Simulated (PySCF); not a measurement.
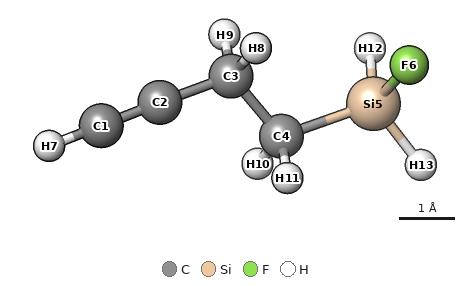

**Figure 1.** The structure (ball-and-stick view, seen at a tilt; atoms are numbered from 1 in the order of the input).

**Two runs on C4H7FSi**

System: C4H7FSi.
Method of run 1: GIAO PBE0/6-31G NMR shielding, non-relativistic, gas phase (PySCF 2.14.0).

The geometry comes from this level: PBE0-D3(BJ)/def2-SVP. Text and figures count atoms from 1; the logs count them from 0 in places.

Input file, run 1:
```
{"job": {"kind": "nmr", "xc": "PBE0", "basis": "6-31G", "pop": true}, "charge": 0, "multiplicity": 1}
C      3.107957    -0.501549     0.725305
C      1.951397    -0.163346     0.846035
C      0.551659     0.226592     0.960897
C     -0.316446    -0.284369    -0.196954
Si    -2.106998     0.237438    -0.082959
F     -2.157167     1.867252    -0.051716
H      4.136776    -0.794056     0.625258
H      0.489513     1.327133     1.014110
H      0.156283    -0.142757     1.923475
H     -0.278431    -1.386826    -0.246402
H      0.088182     0.075135    -1.158463
H     -2.737715    -0.249450     1.178111
H     -2.879033    -0.228429    -1.268874
```

The first line tells a small driver script what to run in PySCF; the rest is the geometry in Å.

Command:
```bash
OMP_NUM_THREADS=1 python <driver script> task.json out
```

Hardware: 1 CPU thread, shared host.

Output (run 1):
```
coarse grid: 11400 points
cycle   1  E = -545.3838136276  dE =  5.693e-01  |g| = 6.209e-01  |ddm| = 3.382e+00
cycle   2  E = -545.3120553246  dE =  7.176e-02  |g| = 9.301e-01  |ddm| = 1.542e+00
cycle   3  E = -545.4638970976  dE = -1.518e-01  |g| = 8.875e-02  |ddm| = 9.161e-01
cycle   4  E = -545.4657126856  dE = -1.816e-03  |g| = 2.922e-02  |ddm| = 1.310e-01
cycle   5  E = -545.4658199815  dE = -1.073e-04  |g| = 2.116e-02  |ddm| = 4.447e-02
cycle   6  E = -545.4659315593  dE = -1.116e-04  |g| = 4.079e-03  |ddm| = 2.085e-02
cycle   7  E = -545.4659359087  dE = -4.349e-06  |g| = 5.816e-04  |ddm| = 4.821e-03
final grid: 105968 points
cycle   8  E = -545.4216347051  dE = -1.141e-05  |g| = 5.737e-03  |ddm| = 1.806e-02
cycle   9  E = -545.4216316038  dE =  3.101e-06  |g| = 6.867e-03  |ddm| = 1.331e-02
cycle  10  E = -545.4216434435  dE = -1.184e-05  |g| = 1.262e-03  |ddm| = 7.711e-03
cycle  11  E = -545.4216438102  dE = -3.666e-07  |g| = 3.196e-04  |ddm| = 1.254e-03
cycle  12  E = -545.4216438355  dE = -2.537e-08  |g| = 6.932e-05  |ddm| = 3.811e-04
cycle  13  E = -545.4216438364  dE = -8.650e-10  |g| = 2.926e-05  |ddm| = 8.901e-05
converged SCF energy = -545.4216438364

GIAO shielding tensors (ppm)
atom      isotropic    diamagn.    paramagn.     s11        s22        s33       span
  0 C      131.013     285.140    -154.127     68.523     68.968    255.549    187.025
  1 C      119.835     256.869    -137.034     27.762     34.985    296.759    268.997
  2 C      184.567     242.295     -57.729    170.579    184.140    198.981     28.401
  3 C      182.803     251.456     -68.653    168.002    183.529    196.877     28.874
  4 Si     403.330     877.973    -474.642    342.496    391.250    476.244    133.748
  5 F      444.315     469.956     -25.641    375.312    463.376    494.257    118.945
  6 H       30.590      30.153       0.437     25.997     26.037     39.736     13.740
  7 H       29.995      27.509       2.486     23.474     31.226     35.285     11.811
  8 H       30.349      27.784       2.564     24.186     30.780     36.080     11.893
  9 H       31.841      30.956       0.885     26.942     30.514     38.065     11.123
 10 H       31.059      30.896       0.163     26.150     30.313     36.715     10.565
 11 H       27.440      28.431      -0.992     23.981     25.657     32.681      8.699
 12 H       27.364      28.493      -1.129     23.557     25.491     33.043      9.486
```

The input of run 2 differs as follows (lines with − go, lines with + come):
```diff
-"basis": "6-31G"
+"basis": "STO-3G"
```

How does run 2 compare with run 1?

The total energy of run 2 is 4126.3 kcal/mol higher, which measures the change of settings and not a stability. The HOMO goes from −7.60 to −5.10 eV. The LUMO goes from 0.56 to 5.16 eV. The dipole moment goes from 2.08 to 0.87 D. Of all shieldings, the largest change is that of Si5, by +133.5 ppm. The number of SCF iterations is the same. The basis functions go from 72 to 41.

Output (run 2):
```
coarse grid: 11400 points
cycle   1  E = -538.8014632251  dE =  4.086e-01  |g| = 4.178e-01  |ddm| = 4.542e+00
cycle   2  E = -538.7977925425  dE =  3.671e-03  |g| = 5.001e-01  |ddm| = 1.551e+00
cycle   3  E = -538.8831861761  dE = -8.539e-02  |g| = 3.912e-02  |ddm| = 7.952e-01
cycle   4  E = -538.8835457602  dE = -3.596e-04  |g| = 2.385e-02  |ddm| = 8.296e-02
cycle   5  E = -538.8836617763  dE = -1.160e-04  |g| = 1.407e-02  |ddm| = 3.643e-02
cycle   6  E = -538.8837142014  dE = -5.243e-05  |g| = 2.790e-03  |ddm| = 1.614e-02
cycle   7  E = -538.8837165464  dE = -2.345e-06  |g| = 1.869e-04  |ddm| = 3.610e-03
final grid: 105968 points
cycle   8  E = -538.8460429155  dE = -5.054e-06  |g| = 2.880e-03  |ddm| = 1.076e-02
cycle   9  E = -538.8460430785  dE = -1.630e-07  |g| = 2.888e-03  |ddm| = 7.686e-03
cycle  10  E = -538.8460453190  dE = -2.241e-06  |g| = 1.066e-03  |ddm| = 4.123e-03
cycle  11  E = -538.8460456249  dE = -3.059e-07  |g| = 1.083e-04  |ddm| = 1.098e-03
cycle  12  E = -538.8460456285  dE = -3.546e-09  |g| = 1.838e-05  |ddm| = 1.512e-04
cycle  13  E = -538.8460456286  dE = -1.022e-10  |g| = 3.894e-06  |ddm| = 3.081e-05
converged SCF energy = -538.8460456286

GIAO shielding tensors (ppm)
atom      isotropic    diamagn.    paramagn.     s11        s22        s33       span
  0 C      169.308     264.876     -95.568    124.063    124.295    259.567    135.504
  1 C      171.329     264.166     -92.837    109.144    110.927    293.915    184.771
  2 C      212.298     242.893     -30.595    198.336    211.903    226.655     28.319
  3 C      226.526     246.408     -19.882    215.263    223.333    240.981     25.718
  4 Si     536.855     867.232    -330.377    473.732    516.459    620.375    146.643
  5 F      543.784     454.303      89.481    364.292    623.661    643.400    279.108
  6 H       30.275      30.564      -0.289     25.378     25.416     40.032     14.654
  7 H       31.319      29.994       1.325     24.465     31.316     38.175     13.710
  8 H       31.374      29.690       1.685     24.977     30.676     38.470     13.493
  9 H       32.167      32.116       0.051     25.926     30.273     40.301     14.374
 10 H       32.014      32.612      -0.597     25.940     30.421     39.682     13.742
 11 H       30.241      30.638      -0.397     26.278     27.888     36.558     10.280
 12 H       30.147      30.313      -0.165     26.193     27.268     36.981     10.788
```

The two runs side by side:

```tsv
quantity	run 1	run 2
outcome	converged	converged
total energy (hartree)	−545.421644	−538.846046
HOMO (eV)	−7.60	−5.10
LUMO (eV)	0.56	5.16
dipole moment (D)	2.08	0.87
shielding of C1 (ppm)	131.0	169.3
shielding of C2 (ppm)	119.8	171.3
shielding of C3 (ppm)	184.6	212.3
shielding of C4 (ppm)	182.8	226.5
shielding of Si5 (ppm)	403.3	536.9
shielding of F6 (ppm)	444.3	543.8
shielding of H12 (ppm)	27.4	30.2
SCF iterations	13	13
basis functions	72	41
wall time (shared host)	5.5 s	2.8 s
```

Hardware used for the timed runs behind this: one thread of Arm Neoverse V2. The machines were shared with other jobs.
